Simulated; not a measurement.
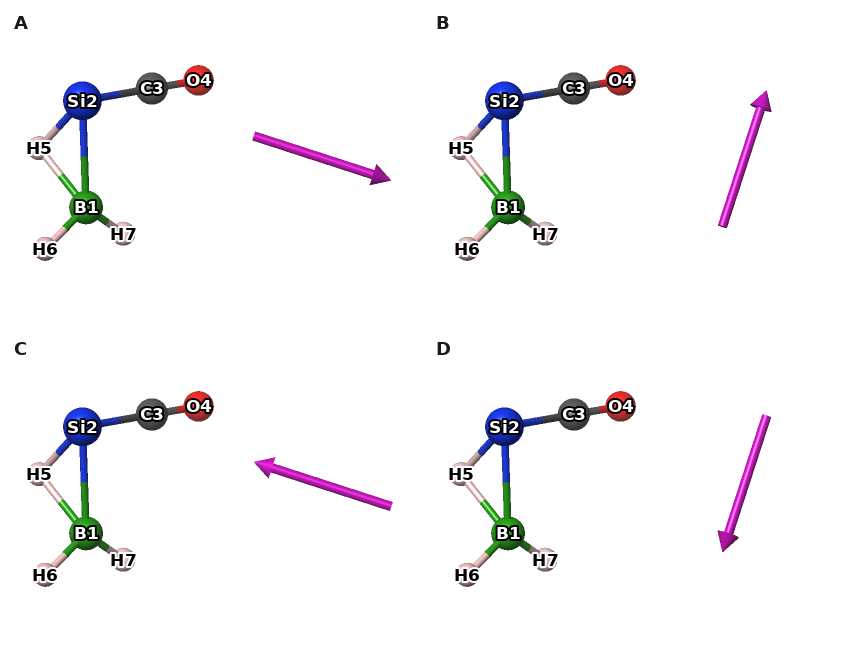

The same molecule four times, each with an arrow. The geometry was computed by an optimisation with PBE0-D4/def2-TZVP. No frequency run is at hand to confirm it as a minimum. Method: RKS PBE0-D4/def2-TZVP.

**Which arrow points along the dipole moment, from the negative to the positive end?**

B. The dipole moment is 1.11 D; it points from the side of H6 to the side of O4 (the outermost atoms at the two ends).

The PBE0-D4/def2-TZVP run behind this (7 atoms in its input) took 21 s (wall time) on 2 threads of Arm Neoverse V2. The host was shared, and the program was a development build.
